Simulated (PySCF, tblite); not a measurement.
# SiF4: changes of charge

Wanted: changes of charge for SiF4 (`F[Si](F)(F)F`).

Computed with tblite 0.8.0 and PySCF 2.14.0 and routines of our own; the level stands in each step. Atoms count from 0.

## 1. The starting structure

5 atoms, charge 0, multiplicity 1; geometry from: start built from the parent or by distance geometry.

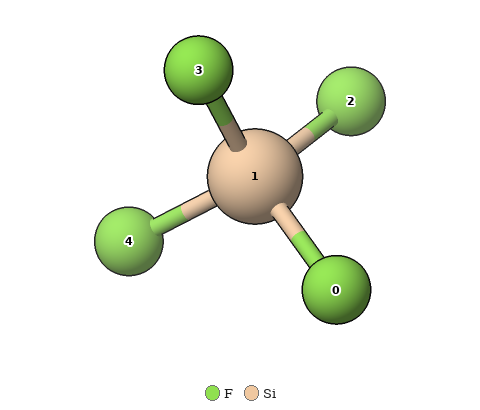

The starting geometry (fluorine green, silicon light orange).

## 2. Geometry optimisation with GFN2-xTB

The job: settings as JSON, then the geometry in Å.

```
{"job": {"kind": "relax", "xc": "GFN2-xTB", "basis": "xTB"}, "charge": 0, "multiplicity": 1}
F      1.666200    -0.183800     0.291300
Si     0.002600     0.022700    -0.042800
F     -0.322800     1.603900    -0.389800
F     -0.851500    -0.400200     1.350700
F     -0.477300    -1.036800    -1.243700
```

On the command line:

```sh
$ OMP_NUM_THREADS=1 python redox_run.py task.json out
```

One launch serves the whole session: the jobs run in the order shown.

Standard output:

```text
step      E/eV     max force
  0    -567.80204    3.534
  1    -568.31061    2.603
  2    -568.42643    3.556
  3    -568.64298    0.901
  4    -568.66051    0.236
  5    -568.66216    0.125
  6    -568.66282    0.137
  7    -568.66529    0.084
  8    -568.66554    0.034
  9    -568.66558    0.019
 10    -568.66560    0.021
 11    -568.66567    0.033
 12    -568.66574    0.038
 13    -568.66580    0.024
 14    -568.66581    0.007
```

Along the way:

```
step  energy from step 0 (eV)  largest force (eV/Å)
   0                   0.0000                3.5338
   1                  -0.5086                2.6031
   2                  -0.6244                3.5558
   3                  -0.8409                0.9006
   4                  -0.8585                0.2359
   5                  -0.8601                0.1245
   6                  -0.8608                0.1372
   7                  -0.8632                0.0845
   8                  -0.8635                0.0342
   9                  -0.8635                0.0194
  10                  -0.8636                0.0205
  11                  -0.8636                0.0333
  12                  -0.8637                0.0380
  13                  -0.8638                0.0244
  14                  -0.8638                0.0073
```

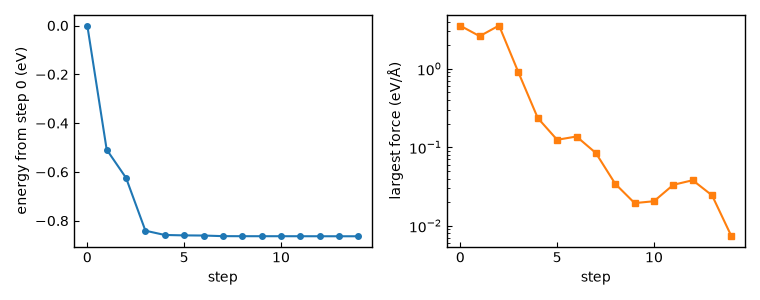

Energy and largest force along the relaxation.

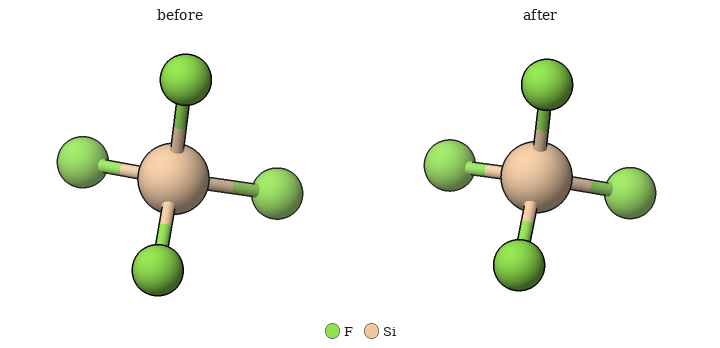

Before and after, at one scale.

Close pairs (by a distance rule), those that changed most:

```csv
bond,before (Å),after (Å),change (Å)
F0–Si1,1.709,1.566,-0.143
Si1–F3,1.688,1.566,-0.122
Si1–F4,1.672,1.566,-0.106
Si1–F2,1.651,1.566,-0.085
```

The end geometry stands in the next job.

## 3. Vibrational analysis with GFN2-xTB

The job: settings as JSON, then the geometry in Å.

```
{"job": {"kind": "ir", "xc": "GFN2-xTB", "basis": "xTB"}, "charge": 0, "multiplicity": 1}
F      1.537500    -0.169542     0.258738
Si     0.003593     0.001235    -0.006849
F     -0.297879     1.488833    -0.392038
F     -0.795114    -0.375087     1.286563
F     -0.430856    -0.939734    -1.180784
```

Standard output:

```text
mode    cm-1     km/mol
  1     170.0      0.00
  2     170.1      0.00
  3     270.1     80.84
  4     270.2     80.83
  5     270.2     80.83
  6     786.4      0.00
  7    1018.2    309.02
  8    1018.4    309.05
  9    1018.6    309.08
ZPE 29.861  H(298)-E 47.075  G(298)-E -41.518 kJ/mol  S 297.14 J/(mol K)
```

Which atoms move in the most intense modes:

| cm⁻¹ | km/mol | atoms |
| --- | --- | --- |
| 270 | 80.8 | Si1 25 %, F2 19 %, F4 19 %, F3 19 % |
| 270 | 80.8 | Si1 25 %, F4 19 %, F3 19 %, F0 19 % |
| 270 | 80.8 | Si1 25 %, F0 19 %, F2 19 %, F3 19 % |
| 1018 | 309.0 | Si1 49 %, F3 25 %, F0 25 % |
| 1018 | 309.1 | Si1 49 %, F4 34 %, F3 12 % |
| 1019 | 309.1 | Si1 49 %, F2 38 % |

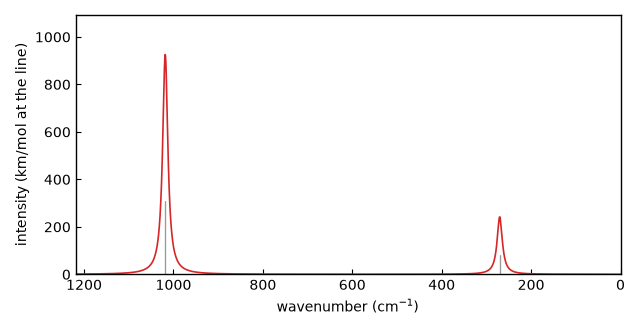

The infrared spectrum from these modes, unscaled. Lines are broadened to a width of 14 cm⁻¹ (Lorentzian).

## 4. Optimising the geometry at PBE0-D3(BJ)/def2-SVP

The job: settings as JSON, then the geometry in Å.

```
{"job": {"xc": "PBE0", "basis": "def2-SVP", "d3": "d3bj", "grid": 1, "kind": "geom"}, "charge": 0, "multiplicity": 1}
F      1.537500    -0.169542     0.258738
Si     0.003593     0.001235    -0.006849
F     -0.297879     1.488833    -0.392038
F     -0.795114    -0.375087     1.286563
F     -0.430856    -0.939734    -1.180784
```

Standard output:

```text
step   0  E = -688.20353011  max force = 0.017416
step   1  E = -688.20489280  max force = 0.000906
step   2  E = -688.20492233  max force = 0.000306
step   3  E = -688.20502683  max force = 0.002069
step   4  E = -688.20506221  max force = 0.001336
step   5  E = -688.20508672  max force = 0.000624
step   6  E = -688.20508980  max force = 0.000187
optimisation converged
```

Wall time 12 s (1 thread of Arm Neoverse V1, shared host).

Relaxation path:

```
step  energy from step 0 (eV)  largest force component (eV/Å)
   0                   0.0000                          0.8956
   1                  -0.0371                          0.0466
   2                  -0.0379                          0.0157
   3                  -0.0407                          0.1064
   4                  -0.0417                          0.0687
   5                  -0.0424                          0.0321
   6                  -0.0424                          0.0096
```

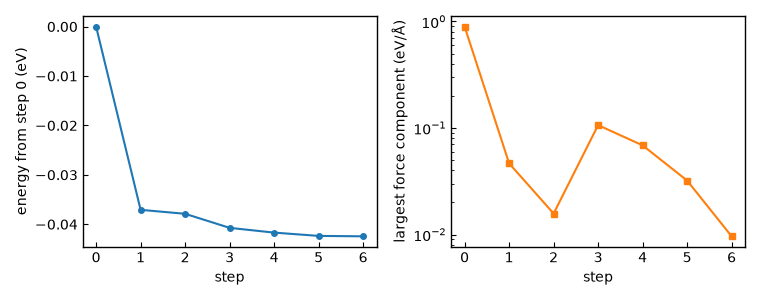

Energy and force, step by step.

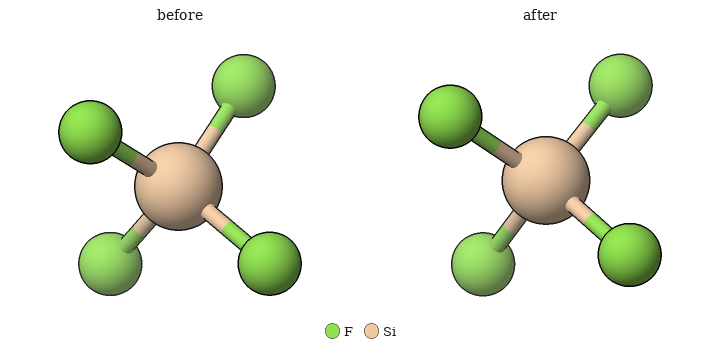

The geometry before (left) and after (right).

Close pairs (by a distance rule), those that changed most:

```
  bond  before (Å)  after (Å)  change (Å)
Si1–F4       1.566      1.586      +0.020
Si1–F3       1.566      1.586      +0.020
F0–Si1       1.566      1.586      +0.020
Si1–F2       1.566      1.586      +0.020
```

The end geometry stands in the next job.

| at the end point | value |
| --- | --- |
| point group (found at 0.08 Å tolerance) | Td |
| rotational constants (GHz, main isotopes) | 3.969, 3.966, 3.962 |
| dipole moment (D) | 0.01 |

## 5. Harmonic vibrations (SiF₄): PBE0-D3(BJ)/def2-SVP

The job: settings as JSON, then the geometry in Å.

```
{"job": {"xc": "PBE0", "basis": "def2-SVP", "d3": "d3bj", "grid": 2, "kind": "hessian"}, "charge": 0, "multiplicity": 1}
F      1.552397    -0.255307     0.217703
Si     0.003413     0.000712    -0.006958
F     -0.247713     1.552743    -0.214607
F     -0.805958    -0.501103     1.261594
F     -0.483131    -0.791788    -1.291978
```

Standard output:

```text
coarse grid: 5968 points
cycle   1  E = -687.9680027069  dE =  5.173e-01  |g| = 9.534e-01  |ddm| = 2.479e+00
cycle   2  E = -687.8470865383  dE =  1.209e-01  |g| = 1.308e+00  |ddm| = 1.530e+00
cycle   3  E = -688.1213877597  dE = -2.743e-01  |g| = 2.061e-02  |ddm| = 8.699e-01
cycle   4  E = -688.1214434687  dE = -5.571e-05  |g| = 4.261e-03  |ddm| = 1.651e-02
cycle   5  E = -688.1214464754  dE = -3.007e-06  |g| = 3.268e-04  |ddm| = 4.387e-03
final grid: 58344 points
cycle   6  E = -688.2048709379  dE = -1.134e-05  |g| = 8.966e-04  |ddm| = 5.541e-03
cycle   7  E = -688.2048708954  dE =  4.255e-08  |g| = 1.091e-03  |ddm| = 1.381e-03
cycle   8  E = -688.2048710839  dE = -1.885e-07  |g| = 6.481e-05  |ddm| = 6.896e-04
cycle   9  E = -688.2048710843  dE = -4.866e-10  |g| = 3.164e-05  |ddm| = 5.027e-05
cycle  10  E = -688.2048710845  dE = -1.414e-10  |g| = 1.145e-05  |ddm| = 2.492e-05
cycle  11  E = -688.2048710845  dE = -2.501e-11  |g| = 3.912e-07  |ddm| = 6.713e-06
converged SCF energy = -688.2048710845

mode    cm-1
  1     247.9
  2     248.5
  3     370.4
  4     370.5
  5     370.7
  6     785.9
  7    1040.5
  8    1041.0
  9    1041.4
ZPE 32.998  H(298)-E 48.617  G(298)-E -36.415 kJ/mol  S 285.20 J/(mol K)
```

It took 33 s on 1 thread of Arm Neoverse V1, shared host; peak memory 1.1 GiB.

Zero-point energy 33.00 kJ/mol (xTB gave 29.86).

## 6. Single point (SiF4): wB97X-D3(BJ)/ma-def2-TZVP

Geometry: PBE0-D3(BJ)/def2-SVP.

The job: settings as JSON, then the geometry in Å.

```
{"job": {"kind": "sp", "xc": "wB97X", "basis": "ma-def2-TZVP", "d3": "d3bj", "grid": 2}, "charge": 0, "multiplicity": 1}
F      1.552397    -0.255307     0.217703
Si     0.003413     0.000712    -0.006958
F     -0.247713     1.552743    -0.214607
F     -0.805958    -0.501103     1.261594
F     -0.483131    -0.791788    -1.291978
```

Standard output:

```text
coarse grid: 5968 points
cycle   1  E = -689.2151048217  dE =  4.357e-01  |g| = 9.488e-01  |ddm| = 2.034e+00
cycle   2  E = -689.2236977730  dE = -8.593e-03  |g| = 1.023e+00  |ddm| = 1.053e+00
cycle   3  E = -689.3585036264  dE = -1.348e-01  |g| = 4.310e-02  |ddm| = 4.515e-01
cycle   4  E = -689.3588321471  dE = -3.285e-04  |g| = 1.032e-02  |ddm| = 3.692e-02
cycle   5  E = -689.3588615113  dE = -2.936e-05  |g| = 1.550e-03  |ddm| = 1.225e-02
cycle   6  E = -689.3588621127  dE = -6.014e-07  |g| = 3.907e-04  |ddm| = 1.463e-03
final grid: 58344 points
cycle   7  E = -689.3723868858  dE = -5.515e-05  |g| = 1.148e-02  |ddm| = 1.590e-02
cycle   8  E = -689.3723855368  dE =  1.349e-06  |g| = 1.180e-02  |ddm| = 8.557e-03
cycle   9  E = -689.3724026236  dE = -1.709e-05  |g| = 2.724e-04  |ddm| = 4.562e-03
cycle  10  E = -689.3724026318  dE = -8.224e-09  |g| = 6.665e-05  |ddm| = 1.297e-04
converged SCF energy = -689.3724026318
```

It took 7.3 s on 1 thread of Arm Neoverse V1, shared host; peak memory 0.63 GiB.

Orbitals, density, ELF and potential are computed afterwards from the orbital file.

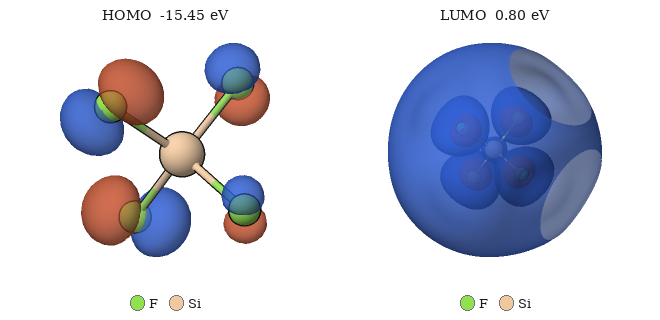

wB97X/ma-def2-TZVP orbitals near the gap, drawn at the value that encloses 70 % of each; the two colours are the two signs. The LUMO is diffuse and is cut off by the edge of the grid.

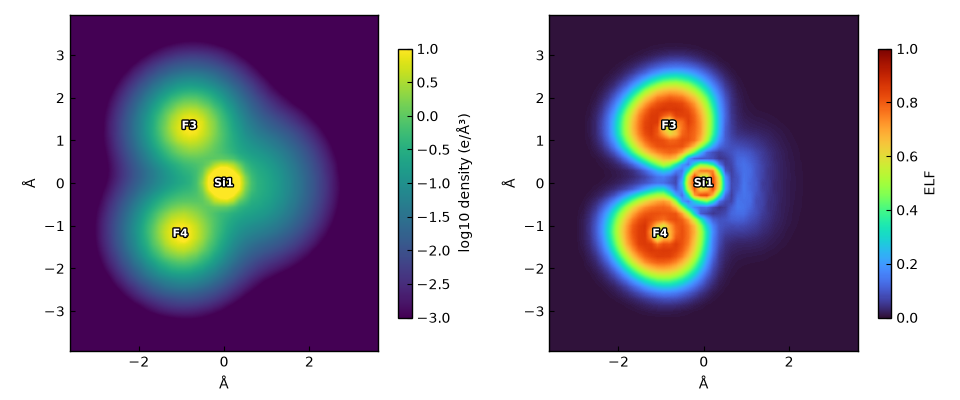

Density (left) and ELF (right) in a plane through or near 3 of the atoms.

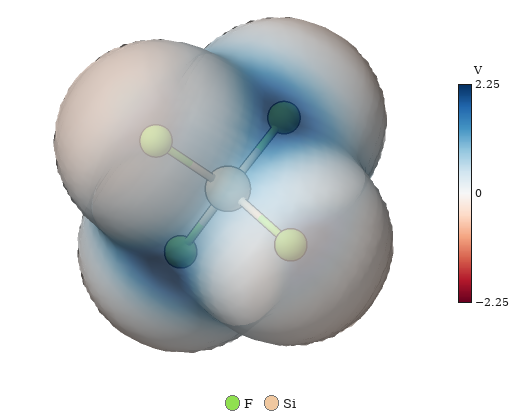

The potential that a unit positive charge feels on the 0.002 e/bohr³ surface, from -0.29 V near F0 to 2.25 V near Si1.

## 7. Single point (SiF4+ (doublet)): wB97X-D3(BJ)/ma-def2-TZVP

Geometry: PBE0-D3(BJ)/def2-SVP, that of another charge or spin state.

The job: settings as JSON, then the geometry in Å.

```
{"job": {"kind": "sp", "xc": "wB97X", "basis": "ma-def2-TZVP", "d3": "d3bj", "grid": 2}, "charge": 1, "multiplicity": 2}
F      1.552397    -0.255307     0.217703
Si     0.003413     0.000712    -0.006958
F     -0.247713     1.552743    -0.214607
F     -0.805958    -0.501103     1.261594
F     -0.483131    -0.791788    -1.291978
```

Standard output:

```text
final grid: 58344 points
cycle   1  E = -688.7430374290  dE = -5.489e-03  |g| = 4.075e-01  |ddm| = 3.177e-01
cycle   2  E = -688.7179351721  dE =  2.510e-02  |g| = 4.975e-01  |ddm| = 3.403e-01
cycle   3  E = -688.7850570339  dE = -6.712e-02  |g| = 5.833e-02  |ddm| = 2.064e-01
cycle   4  E = -688.7859723223  dE = -9.153e-04  |g| = 1.377e-02  |ddm| = 2.674e-02
cycle   5  E = -688.7860440182  dE = -7.170e-05  |g| = 5.229e-03  |ddm| = 8.195e-03
cycle   6  E = -688.7860620839  dE = -1.807e-05  |g| = 3.575e-03  |ddm| = 4.627e-03
cycle   7  E = -688.7860722477  dE = -1.016e-05  |g| = 1.287e-03  |ddm| = 2.818e-03
cycle   8  E = -688.7860800259  dE = -7.778e-06  |g| = 1.003e-03  |ddm| = 3.434e-03
cycle   9  E = -688.7860866250  dE = -6.599e-06  |g| = 9.881e-04  |ddm| = 3.630e-03
cycle  10  E = -688.7860909310  dE = -4.306e-06  |g| = 8.407e-04  |ddm| = 2.615e-03
cycle  11  E = -688.7860952528  dE = -4.322e-06  |g| = 8.052e-04  |ddm| = 2.719e-03
cycle  12  E = -688.7861006858  dE = -5.433e-06  |g| = 7.978e-04  |ddm| = 3.492e-03
cycle  13  E = -688.7861128166  dE = -1.213e-05  |g| = 7.757e-04  |ddm| = 7.982e-03
cycle  14  E = -688.7861276372  dE = -1.482e-05  |g| = 7.313e-04  |ddm| = 1.004e-02
cycle  15  E = -688.7861463560  dE = -1.872e-05  |g| = 6.357e-04  |ddm| = 1.277e-02
cycle  16  E = -688.7861446330  dE =  1.723e-06  |g| = 6.965e-04  |ddm| = 1.847e-03
cycle  17  E = -688.7861349011  dE =  9.732e-06  |g| = 7.423e-04  |ddm| = 6.462e-03
cycle  18  E = -688.7861310270  dE =  3.874e-06  |g| = 7.271e-04  |ddm| = 2.698e-03
cycle  19  E = -688.7861257116  dE =  5.315e-06  |g| = 7.407e-04  |ddm| = 4.776e-03
cycle  20  E = -688.7861192437  dE =  6.468e-06  |g| = 8.731e-04  |ddm| = 6.470e-03
cycle  21  E = -688.7861174257  dE =  1.818e-06  |g| = 8.515e-04  |ddm| = 8.457e-03
cycle  22  E = -688.7861287847  dE = -1.136e-05  |g| = 6.448e-04  |ddm| = 1.006e-02
cycle  23  E = -688.7861208949  dE =  7.890e-06  |g| = 6.515e-04  |ddm| = 1.151e-02
cycle  24  E = -688.7861271949  dE = -6.300e-06  |g| = 5.810e-04  |ddm| = 1.114e-02
cycle  25  E = -688.7861262220  dE =  9.729e-07  |g| = 4.591e-04  |ddm| = 2.476e-03
cycle  26  E = -688.7861245289  dE =  1.693e-06  |g| = 4.570e-04  |ddm| = 4.800e-03
cycle  27  E = -688.7861195038  dE =  5.025e-06  |g| = 4.563e-04  |ddm| = 1.067e-02
cycle  28  E = -688.7861163949  dE =  3.109e-06  |g| = 3.993e-04  |ddm| = 4.775e-03
cycle  29  E = -688.7861150550  dE =  1.340e-06  |g| = 4.607e-04  |ddm| = 1.091e-02
cycle  30  E = -688.7861032047  dE =  1.185e-05  |g| = 7.927e-04  |ddm| = 2.489e-02
cycle  31  E = -688.7861034977  dE = -2.930e-07  |g| = 1.470e-04  |ddm| = 1.141e-03
cycle  32  E = -688.7861022506  dE =  1.247e-06  |g| = 1.845e-04  |ddm| = 5.883e-03
cycle  33  E = -688.7861019414  dE =  3.092e-07  |g| = 1.086e-04  |ddm| = 1.993e-03
cycle  34  E = -688.7861016907  dE =  2.507e-07  |g| = 6.686e-05  |ddm| = 3.298e-03
cycle  35  E = -688.7861016108  dE =  7.991e-08  |g| = 6.154e-05  |ddm| = 1.266e-03
cycle  36  E = -688.7861015273  dE =  8.349e-08  |g| = 7.856e-05  |ddm| = 2.175e-03
cycle  37  E = -688.7861015195  dE =  7.793e-09  |g| = 4.815e-05  |ddm| = 9.814e-04
converged SCF energy = -688.7861015195
```

Run time: 36 s. Hardware: 1 thread of Arm Neoverse V1, shared host; peak memory 0.65 GiB.

[end of part 1 of 3]
